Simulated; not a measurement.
## LiCaCl3 (model cell, started as cubic perovskite with Ca in the octahedra): a soft mode frozen in

Aim: this structure of LiCaCl3 (model cell, started as cubic perovskite with Ca in the octahedra) is to be tested for unstable modes, and one is followed downhill.

Main program and level: unnamed code; DFT PBEsol, scalar-relativistic, plane waves, PAW; PAW set soft_1.

The structure was built from a prototype and need not be the compound's stable phase.

### Step 1. The starting structure

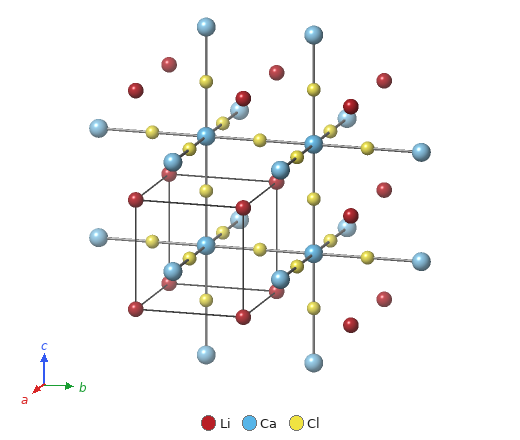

The cell as given, slightly off an axis (lithium red, calcium blue, chlorine yellow). 1×2×2 cells are drawn. Some periodic images of atoms are drawn too.

### Step 2. Phonons on a q mesh

The cell comes from relaxations at this level that are not shown. Stability and thermal properties need the whole zone. Linear response on a 2×2×2 q mesh gives force constants as far as a supercell of that size would, and the tensors from the zone-centre run are typed in so that the long-range dipole term is interpolated apart.

input.yaml reads:

```yaml
crystal:
  lattice:
    - [5.2669287819, 0.0, 0.0]
    - [0.0, 5.2669287819, 0.0]
    - [0.0, 0.0, 5.2669287819]
  atoms:
    - { symbol: Li, position: [0.0, 0.0, 0.0] }
    - { symbol: Ca, position: [0.5, 0.5, 0.5] }
    - { symbol: Cl, position: [0.5, 0.5, 0.0] }
    - { symbol: Cl, position: [0.5, 0.0, 0.5] }
    - { symbol: Cl, position: [0.0, 0.5, 0.5] }
kpoints:
  mp_grid: { grid: [4, 4, 4] }
hamiltonian:
  xc: pbesol
  pseudopotentials: { kind: paw, paw: { folder: soft_1 }, xc_functional: pbe }
scf:
  occupations: { method: fixed }
output:
  eigenvalues: true
phonons:
  method: dfpt
  qmesh: [2, 2, 2]
  temperatures: { t_max: 1000, t_step: 50 }
  qpath:
    path:
      - [[0.0, 0.0, 0.0], [0.0, 0.5, 0.0], [0.5, 0.5, 0.0], [0.0, 0.0, 0.0], [0.5, 0.5, 0.5], [0.0, 0.5, 0.0]]
      - [[0.5, 0.5, 0.5], [0.5, 0.5, 0.0]]
    npoints: 10
  non_analytic_term:
    high_frequency_dielectric_tensor: [[2.6363, 0.0, 0.0], [0.0, 2.6363, 0.0], [0.0, 0.0, 2.6363]]
    born_effective_charges:
      - { species: Li, tensor: [[1.3468, 0.0, 0.0], [0.0, 1.3468, 0.0], [0.0, 0.0, 1.3468]] }
      - { species: Ca, tensor: [[2.3743, 0.0, 0.0], [0.0, 2.3743, 0.0], [0.0, 0.0, 2.3743]] }
      - { species: Cl, tensor: [[-0.8776, 0.0, 0.0], [0.0, -0.8776, 0.0], [0.0, 0.0, -1.9659]] }
      - { species: Cl, tensor: [[-0.8776, 0.0, 0.0], [0.0, -1.9659, 0.0], [0.0, 0.0, -0.8776]] }
      - { species: Cl, tensor: [[-1.9659, 0.0, 0.0], [0.0, -0.8776, 0.0], [0.0, 0.0, -0.8776]] }
    source: "zone-centre run at this cell"
```

Started as:

```console
$ dft run input.yaml --threads 4 --pin off --max-ram 16384MiB --backend cpu --events-out ev --progress --plain --runs-dir out
```

Numbers of over 12 decimals in the logs are rounded to 6 here.

The log of the run:

```text
Engine: dft, aarch64-unknown-linux-gnu
Pseudopotentials: kind: paw
Pseudopotential: Li, paw, valence charge 3, recommended cutoff 420 eV (normal), soft_1/Li.paw
Pseudopotential: Ca, paw, valence charge 10, recommended cutoff 420 eV (normal), soft_1/Ca.paw
Pseudopotential: Cl, paw, valence charge 7, recommended cutoff 420 eV (normal), soft_1/Cl.paw
Functional definition: PBEsol
  exchange = pbesol_x
  correlation = pbesol_c
Crystal: 5 atoms, lattice volume = 146.107 Å³
Basis set: ecut = 420 eV, 2897 PW (Γ), exchange–correlation on 72×72×72 points (8 copies of the dense FFT grid, shifted against one another)
Bands: 22, of which v1, the nominal top of the filled ones, is band 17 counted from 1 (16 counted from 0)
Symmetry: 48 space group operations
k-points: 10 of 64
Non-local potential: Li, projectors of the file, l = 0: 3, l = 1: 2, l = 2: 1
Non-local potential: Ca, projectors of the file, l = 0: 3, l = 1: 2, l = 2: 2
Non-local potential: Cl, projectors of the file, l = 0: 2, l = 1: 2, l = 2: 1
PAW form: soft (Blöchl's): semilocal exchange-correlation on the pseudo side does not see the compensation charge
PAW frozen core: Ca, regenerated for the run's functional, and the local potential with it (the file was generated under x = pbe(κ = 0.804, μ = 0.219515), c = pbe(β = 0.066725))
PAW frozen core: Cl, regenerated for the run's functional, and the local potential with it (the file was generated under x = pbe(κ = 0.804, μ = 0.219515), c = pbe(β = 0.066725))
PAW one-centre angular grid: Li, 110 points (default); XC on 64 Gauss nodes
PAW one-centre angular grid: Ca, 110 points (default); XC on 64 Gauss nodes
PAW one-centre angular grid: Cl, 110 points (default); XC on 64 Gauss nodes
Initial density: superposition of atomic densities (chi_scale 0.1, normalization cell), built separately for each of the 2 bonded fragments (scf.initial_density.interfragment_charge_transfer: auto; true builds it for the cell as a whole; a typed value also counts as a typed key of the start: scf.initial_density.chi_scale says what that changes, if anything)
Initial wavefunctions: pseudopotential atomic-orbital guess
Functional: x = pbesol(κ = 0.804, μ = 0.123457), c = pbesol(β = 0.046)
SCF iter   1: F=—  HF=-5191.874537 eV  |F-HF|=—  |Δ(HF+E_count)|=         —  Δρ=4.99e-2  dr2=9.18e0  ethr=3.10e-3  ⟨swp⟩=6.1  Hψ=1124  notcnv=0  defer=22
preconditioner: auto → Resta (q_TF=auto, 2.140 Å⁻¹)  ε∞=4.4  [insulator: Δε(μ)=2.151 eV  Ē_g=8.133 eV  n_scr=26 (ndim 8)  ℏωp=15.0 eV  f_vac=0.000  ε∞_Penn≈4.4]
SCF iter   2: F=—  HF=-5189.181412 eV  |F-HF|=—  |Δ(HF+E_count)|=    2.69e0  Δρ=1.62e-2  dr2=1.59e0  ethr=3.10e-3  ⟨swp⟩=4.8  Hψ=648  notcnv=0  defer=18
SCF iter   3: F=—  HF=-5188.631300 eV  |F-HF|=—  |Δ(HF+E_count)|=   5.50e-1  Δρ=7.89e-3  dr2=4.20e-1  ethr=3.10e-3  ⟨swp⟩=3.6  Hψ=434  notcnv=0  defer=20
SCF iter   4: F=—  HF=-5188.477340 eV  |F-HF|=—  |Δ(HF+E_count)|=   1.54e-1  Δρ=2.06e-3  dr2=2.22e-2  ethr=1.24e-3  ⟨swp⟩=4.0  Hψ=456  notcnv=0  defer=21
SCF iter   5: F=—  HF=-5188.481002 eV  |F-HF|=—  |Δ(HF+E_count)|=   3.66e-3  Δρ=7.99e-4  dr2=1.96e-3  ethr=6.52e-5  ⟨swp⟩=3.7  Hψ=427  notcnv=0  defer=27
SCF iter   6: F=—  HF=-5188.482094 eV  |F-HF|=—  |Δ(HF+E_count)|=   1.09e-3  Δρ=1.61e-4  dr2=5.57e-5  ethr=5.76e-6  ⟨swp⟩=4.4  Hψ=421  notcnv=0  defer=30
SCF iter   7: F=—  HF=-5188.482162 eV  |F-HF|=—  |Δ(HF+E_count)|=   6.74e-5  Δρ=3.10e-5  dr2=2.91e-6  ethr=1.64e-7  ⟨swp⟩=2.1  Hψ=362  notcnv=0  defer=26
SCF iter   8: F=—  HF=-5188.482160 eV  |F-HF|=—  |Δ(HF+E_count)|=   1.38e-6  Δρ=7.20e-6  dr2=1.21e-7  ethr=8.56e-9  ⟨swp⟩=2.1  Hψ=386  notcnv=0  defer=23
SCF iter   9: F=—  HF=-5188.482160 eV  |F-HF|=—  |Δ(HF+E_count)|=   2.84e-7  Δρ=1.63e-6  dr2=6.12e-9  ethr=3.56e-10  ⟨swp⟩=2.2  Hψ=353  notcnv=0  defer=23
SCF iter  10: F=—  HF=-5188.482160 eV  |F-HF|=—  |Δ(HF+E_count)|=   1.59e-8  Δρ=4.06e-7  dr2=2.63e-10  ethr=1.80e-11  ⟨swp⟩=2.0  Hψ=367  notcnv=0  defer=23
SCF iter  11: F=—  HF=-5188.482160 eV  |F-HF|=—  |Δ(HF+E_count)|=   1.13e-9  Δρ=1.00e-7  dr2=1.45e-11  ethr=1.00e-12  ⟨swp⟩=2.1  Hψ=319  notcnv=0  defer=23
SCF iter  12: F=-5188.482160 eV  HF=-5188.482160 eV  |F-HF|=3.64e-12  |Δ(HF+E_count)|=  2.55e-11  Δρ=2.25e-8  dr2=9.04e-13  ethr=1.00e-12  ⟨swp⟩=15.7  Hψ=1720  notcnv=0
SCF 1 converged in 12 iterations: F = -5188.482160 eV  dr2 = 9.04e-13
  greatest PAW one-centre occupation: 0.999 electrons in one spin orbital (limit 2), on the Li atom at site 0 (counted from 0), in its partial waves of l = 0
NSCF: frozen V_eff on 10 k-points
NSCF: frozen V_eff on 27 k-points
DFPT response loops at q = (0, 0, 0) (fractional): preconditioner auto → none (the input reference at scf.mixing.eps_inf says where Resta's filter doesn't serve); β = 0.50; Broyden in place of MSR1
NSCF: frozen V_eff on 54 k-points
DFPT response loops at q = (0, 0, -0.5) (fractional): mixed as the last ones told, above
NSCF: frozen V_eff on 54 k-points
DFPT response loops at q = (0, -0.5, -0.5) (fractional): mixed as the last ones told, above
NSCF: frozen V_eff on 54 k-points
DFPT response loops at q = (-0.5, -0.5, -0.5) (fractional): mixed as the last ones told, above
SCF converged after 12 iterations
Free energy (F): -5188.482160 eV
Harris-Foulkes:  -5188.482160 eV  (|F-HF|=3.64e-12)
Internal energy: -5188.482160 eV  (E = F + TS)
E sigma→0 (E₀):  -5188.482160 eV
Fermi energy:    0.561176 eV
--- Per-component energies (eV) ---
  E_band       = -358.077582
  E_kinetic    = 728.172877
  E_local      = -2141.323531  (includes V_loc(G=0)·N_el)
  E_nonlocal   = 166.028241
  E_hartree    = 752.998425
  E_xc         = -455.164283
  E_vxc        = -518.281117  (∫ρ·V_xc dr)
  E_paw        = -2791.342210  (= ΣΔE_a)
  E_vpaw       = -98.671467  (= ΣTr[D̂ρ^β])
  E_aug_tail   = 0.000570  (compensation charges beyond the density's cutoff)
  E_ewald      = -1448.206341
  E_core_change = 0.354091  (= ΣΔE_core)
  E_smearing   = -0.000000  (= −TS)
  E_closure    = 0.000000  (closes the sum)
  Σ components = -5188.482160   (vs F -5188.482160, Δ=0.00e0)
--- Band table (eV; the first three rows and the last of 10) ---
  k-point 0: bands = [... 13 lower, -0.0198, 0.2452, 0.2452, 0.2452, 4.2989, 6.1993, 6.1993, 6.1993, ... 1 higher]
  k-point 1: bands = [... 13 lower, -0.1766, -0.0913, 0.1843, 0.1843, 4.8425, 6.2515, 6.6854, 6.6854, ... 1 higher]
  k-point 2: bands = [... 13 lower, -0.4351, -0.1600, 0.1688, 0.1688, 5.8938, 6.1255, 6.3063, 7.1887, ... 1 higher]
  k-point 9: bands = [... 13 lower, -0.9588, 0.5612, 0.5612, 0.5612, 5.2637, 8.2524, 8.2524, 8.2524, ... 1 higher]
--- Phonons (Γ-DFPT): 4 representative perturbations + reference (Σ response iterations 12) ---
  ASR residual: 1.294e-4 → 0.000e0 eV/Å²; symmetrization residual: 6.354e-7 eV/Å²
  ASR residual per site (eV/Å²): 3.76e-5 1.29e-4 6.64e-5 6.64e-5 6.64e-5
  Γ frequencies (cm⁻¹): -180.68 -180.68 -180.68 -42.12 -42.12 -42.12 0.00 0.00 0.00 105.76 105.76 105.76 301.03 301.03 301.03
--- Phonons (arbitrary-q DFPT): 4 irreducible q on the 2×2×2 mesh ---
  q = [0.0000, 0.0000, 0.0000] (star 1, of the zone-centre solve; hermiticity 1.71e-7, symmetrization 5.17e-13): -180.68 -180.68 -180.68 -42.12 -42.12 -42.12 -0.00 0.00 0.00 105.76 105.76 105.76 301.03 301.03 301.03
  q = [0.0000, 0.0000, -0.5000] (star 3, 9 solved perturbations in 216 linear systems a pass and spin channel, the states on 27 of 64 k-point pairs; hermiticity 6.91e-7, symmetrization 3.47e-7): -171.21 -171.21 -43.30 -43.30 -31.59 60.19 60.19 75.79 86.21 88.02 88.02 248.75 286.28 300.70 300.70
  q = [0.0000, -0.5000, -0.5000] (star 3, 9 solved perturbations in 216 linear systems a pass and spin channel, the states on 27 of 64 k-point pairs; hermiticity 2.88e-7, symmetrization 1.44e-7): -160.48 -160.48 -157.95 -86.29 25.41 25.41 83.64 91.90 91.90 99.74 240.21 254.55 254.55 286.53 300.42
  q = [-0.5000, -0.5000, -0.5000] (star 1, 4 solved perturbations in 81 linear systems a pass and spin channel, the states on 27 of 64 k-point pairs; hermiticity 4.52e-8, symmetrization 1.79e-8): -178.27 -178.27 -178.27 -86.48 -86.48 -86.48 123.54 123.54 123.54 239.64 239.64 244.61 244.61 244.61 294.84
  sum rule: each row above includes the acoustic sum rule's correction from the zone centre's row sums; it moved no ω² by more than (1.21 cm⁻¹)²
  mesh force constants: q→R imaginary residual 3.84e-18; ASR residual 1.294e-4 → 0.000e0 eV/Å²; symmetrization residual 3.553e-15 eV/Å²
  interpolated dispersion: 63 rows × 15 modes
  density of states and harmonic sums: on the 12×12×12 q-mesh, interpolated from the force constants of a 2×2×2 supercell (with the dipole–dipole term of supplied tensors)
  largest difference from the sums on the solved wave vectors: F 8.73e-2 eV, S 1.07e-4 and C_V 3.65e-5 eV/K
  zero-point energy: 0.103071 eV/cell   skipped modes (ω ≤ 0): 464, of them read as no rigid motion or as one in doubt: 461 (5.477e0 modes/cell left out, lowest -180.68 cm⁻¹)   left out of the sums: 3.65e-1 of the cell's modes: C_V's classical limit lies that fraction below 3 k_B per atom; for a crystal, a wire or a layer, F and S can be off by more, and a phonons.interpolated_qmesh denser along its periods is the remedy for the sampling
```

It took 53 s on 4 threads of Arm Neoverse V1, shared host; peak memory 0.64 GiB.

A gap read on the k-mesh alone can miss the band edges.

This step gave:

```
gap on the k-mesh                                       : 3.738 eV
volume per atom                                         : 29.22 Å³
sum-rule residual before enforcement                    : 1.29e-4 eV/Å²
lowest frequency on the path                            : -180.7 cm⁻¹
point group                                             : m-3m
highest frequency on the path or at a solved wavevector : 360.8 cm⁻¹
highest optical mode at the zone centre (no LO-TO term) : 301.0 cm⁻¹
lowest optical zone-centre mode                         : -180.7 cm⁻¹
lowest mode on the q mesh (acoustic modes at Γ apart)   : -180.7 cm⁻¹
```

Frequencies (cm⁻¹) solved at each irreducible wavevector; negative means imaginary. Frequencies by wavevector, by row:

```tsv
q in reciprocal lattice units	star	mode 1	mode 2	mode 3	mode 4	mode 13	mode 14	mode 15
0 0 0	1	-180.7	-180.7	-180.7	-42.1	301	301	301
0 0 -0.5	3	-171.2	-171.2	-43.3	-43.3	286.3	300.7	300.7
0 -0.5 -0.5	3	-160.5	-160.5	-157.9	-86.3	254.6	286.5	300.4
-0.5 -0.5 -0.5	1	-178.3	-178.3	-178.3	-86.5	244.6	244.6	294.8
```

Interpolated from a 2×2×2 q mesh, with the LO-TO term (at Γ the limit along the path; where Γ stands inside the path, tables give the limit on arrival). Phonon branches along the path, in cm⁻¹:

```tsv
point	branch 1	branch 2	branch 3	branch 4	branch 12	branch 13	branch 14	branch 15
Γ	-181	-181	-60	-42	116	301	301	361
X	-171	-171	-43	-43	249	286	301	301
M	-160	-160	-158	-86	255	255	286	300
Γ	-181	-181	-60	-42	116	301	301	361
R	-178	-178	-178	-86	245	245	245	295
X	-171	-171	-43	-43	249	286	301	301
jump to R	-178	-178	-178	-86	245	245	245	295
M	-160	-160	-158	-86	255	255	286	300
```

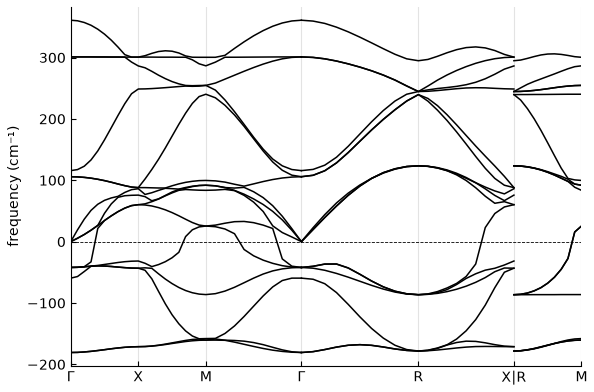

Phonon branches along the path.

Symmetry leaves 4 wavevectors to solve. The lowest mode among them, the acoustic zeros apart, lies at Γ and is imaginary, 180.7i cm⁻¹, so the energy falls along it.

### Step 3. The mode frozen in, largest atomic shift 0 Å

The mode followed lies at Γ with frequency 180.7i cm⁻¹ and is 3-fold degenerate, the softest among the wavevectors solved. At small amplitude the distorted cell has space group no. 99 by a symmetry search on the positions. The undistorted cell that holds it gives the zero of energy on the same k mesh.

input.yaml, the sections that differ from step 2:

```yaml
scf:
  occupations: { method: gaussian, width: 0.02 }
output:
  forces: true
  stress: true
  eigenvalues: true
# crystal, kpoints, hamiltonian: as in step 2
# phonons: removed
```

The log of the run:

```text
[...]
Crystal: 5 atoms, lattice volume = 146.107 Å³
Basis set: ecut = 420 eV, 2897 PW (Γ), exchange–correlation on 72×72×72 points (8 copies of the dense FFT grid, shifted against one another)
Bands: 22, of which v1, the nominal top of the filled ones, is band 17 counted from 1 (16 counted from 0)
Symmetry: 48 space group operations
[...]
k-points: 10 of 64
[...]
P = ⅓ Tr σ = -0.0055 GPa (-0.055 kbar)
--- Band table (eV; the first three rows and the last of 10) ---
  k-point 0: bands = [... 13 lower, -0.0198, 0.2452, 0.2452, 0.2452, 4.2989, 6.1993, 6.1993, 6.1993]
  k-point 1: bands = [... 13 lower, -0.1766, -0.0912, 0.1843, 0.1843, 4.8426, 6.2515, 6.6854, 6.6854]
  k-point 2: bands = [... 13 lower, -0.4351, -0.1600, 0.1688, 0.1688, 5.8939, 6.1256, 6.3063, 7.1887]
  k-point 9: bands = [... 13 lower, -0.9587, 0.5612, 0.5612, 0.5612, 5.2638, 8.2525, 8.2525, 8.2525]
[key lines of the parts left out:]
SCF converged after 9 iterations
Free energy (F): -5188.482160 eV
Fermi energy:    2.430131 eV
```

The job ended after 0.87 s (4 threads; peak memory 0.37 GiB; 2.9 s of CPU time).

This step gave:

```yaml
pressure: -0.005524 GPa
energy_from_the_undistorted_cell: 0 meV/atom
```

At this level the gap is 3.74 eV on the k-mesh of the self-consistent run, which can miss the band edges.

### Step 4. The mode frozen in, largest atomic shift 0.6 Å

The atoms are moved along the unstable eigenvector, the largest shift by 0.6 Å, with the cell fixed.

input.yaml, the sections that differ from step 3:

```yaml
crystal:
  lattice:
    - [5.2669287819, 0.0, 0.0]
    - [0.0, 5.2669287819, 0.0]
    - [0.0, 0.0, 5.2669287819]
  atoms:
    - { symbol: Li, position: [0.0, -0.1139183811, 0.0] }
    - { symbol: Ca, position: [0.5, 0.4979877442, 0.5] }
    - { symbol: Cl, position: [0.5, 0.5126058177, 0.0] }
    - { symbol: Cl, position: [0.5, -0.0006350275, 0.5] }
    - { symbol: Cl, position: [0.0, 0.5126058177, 0.5] }
# kpoints, hamiltonian, scf, output: as in step 3
```

The log of the run:

```text
[...]
Crystal: 5 atoms, lattice volume = 146.107 Å³
Basis set: ecut = 420 eV, 2897 PW (Γ), exchange–correlation on 72×72×72 points (8 copies of the dense FFT grid, shifted against one another)
Bands: 22, of which v1, the nominal top of the filled ones, is band 17 counted from 1 (16 counted from 0)
Symmetry: 8 space group operations
[...]
k-points: 18 of 64 (time reversal used)
[...]
P = ⅓ Tr σ = 0.0073 GPa (0.073 kbar)
--- Band table (eV; the first three rows and the last of 18) ---
  k-point 0: bands = [... 13 lower, -0.1119, 0.1890, 0.1890, 0.2033, 4.4563, 6.0926, 6.1397, 6.1397]
  k-point 1: bands = [... 13 lower, -0.2830, -0.0988, 0.1335, 0.1756, 5.0023, 6.1997, 6.5930, 6.6271]
  k-point 2: bands = [... 13 lower, -0.5180, -0.1937, 0.1040, 0.1754, 6.0512, 6.2649, 6.3356, 7.1472]
  k-point 17: bands = [... 13 lower, -0.9762, 0.3808, 0.5384, 0.5384, 5.4606, 8.0717, 8.0717, 8.2631]
[key lines of the parts left out:]
SCF converged after 9 iterations
Free energy (F): -5188.637490 eV
Fermi energy:    2.497405 eV
```

It took 1.9 s on 4 threads; peak memory 0.36 GiB.

This step gave:

```
pressure                         : 0.007304 GPa
gap on the k-mesh                : 3.918 eV
energy from the undistorted cell : -31.07 meV/atom
```

The energy, extrapolated to zero smearing, is -31.07 meV/atom against the undistorted cell.

The run ends at a pressure of 0.01 GPa, with forces up to 0.42 eV/Å.

### Step 5. Energy along the mode, all amplitudes (two of the runs are shown above)

An imaginary frequency means negative curvature, so the energy should fall and then rise again as anharmonic terms take over.

This step gave:

| Property | Result |
| --- | --- |
| depth at the lowest point sampled | 31.07 meV/atom |
| largest atomic shift at that point | 0.6 Å |

The energy from the parent by largest atomic shift:

```tsv
largest atomic shift (Å)	energy from the parent (meV/atom)
0.000	0
0.040	-0.15
0.080	-0.6
0.140	-1.83
0.220	-4.49
0.320	-9.39
0.450	-18.1
0.600	-31.1
```

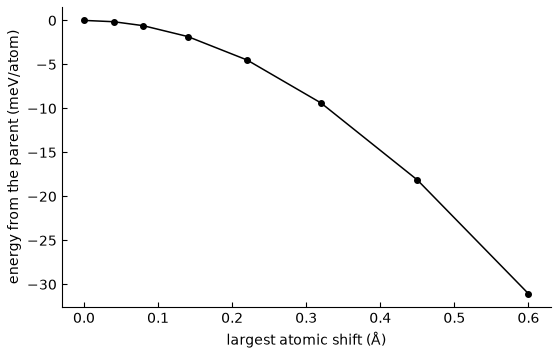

Energy from the parent against largest atomic shift.

Displacement at unit largest shift by atom:

```tsv
atom	x (Å)	y (Å)	z (Å)	size
Li1	0.00	-1.00	0.00	1.00
Ca2	0.00	-0.02	0.00	0.02
Cl3	0.00	0.11	0.00	0.11
Cl4	0.00	-0.01	0.00	0.01
Cl5	0.00	0.11	0.00	0.11
```

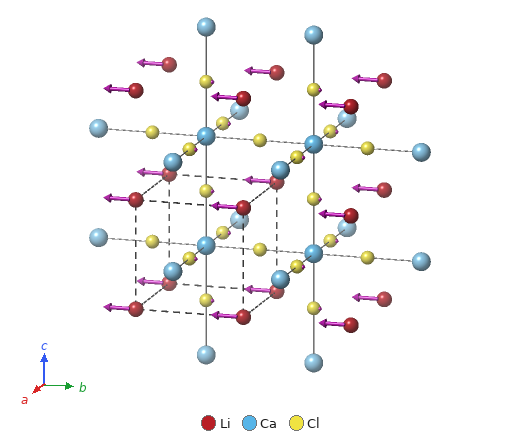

Displacement at unit largest shift as arrows, the longest 1 Å. 1×2×2 cells are drawn. Some periodic images of atoms are drawn too.

The lowest of the steps tried is the last one, at 0.6 Å, 31.1 meV/atom below the parent; the bottom of the well need not coincide with a step.

(Continued in part 2 of 3.)

[Logs are printed without paths, hosts, clocks, repeated set-up lines and the standing remarks that a program may print on its own settings, such as how far it seeks lower states.]

[Hosts, paths, dates, database ids (printed as entryN), source tags and the programs' standing remarks are cut or masked in the printed files.]
